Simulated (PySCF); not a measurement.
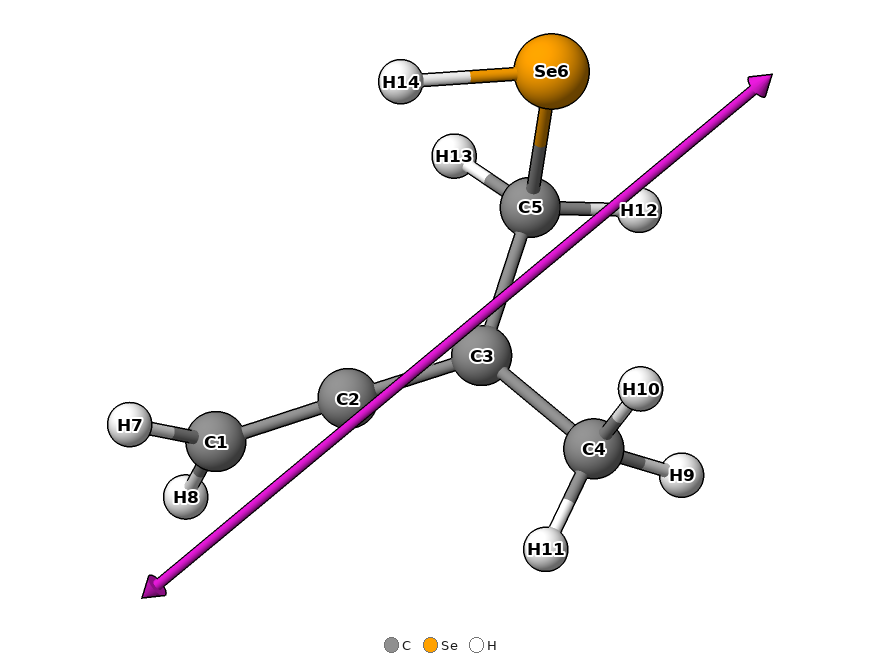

The double arrow shows the direction of the transition dipole to excited singlet state 7 (its length means nothing). The geometry was computed by an optimisation with GFN2-xTB. No frequency run is at hand to confirm it as a minimum. Method: TDDFT ωB97X-D/def2-SVPD, vertical, gas phase, core orbitals frozen in the response (PySCF 2.14.0).

Question: How is the transition polarised?

Answer: Close to the long direction C1···Se6.

Question: Give its energy, strength and character.

Answer: 6.81 eV (182 nm), oscillator strength 0.21, mainly HOMO−1 → LUMO+1 (weight 0.65); transition dipole 2.85 D.

The geometry is semi-empirical. Around Se such bond lengths and angles can be off by a tenth of an ångström or more and by several degrees, and values that hang on the shape move with them.

Run time: the TDDFT wB97X-D/def2-SVPD run behind this (14 atoms in its input) needed 75 s (wall time) on one thread of Arm Neoverse N1, with a peak memory of 0.92 GiB. The host was shared, so the time is rough.
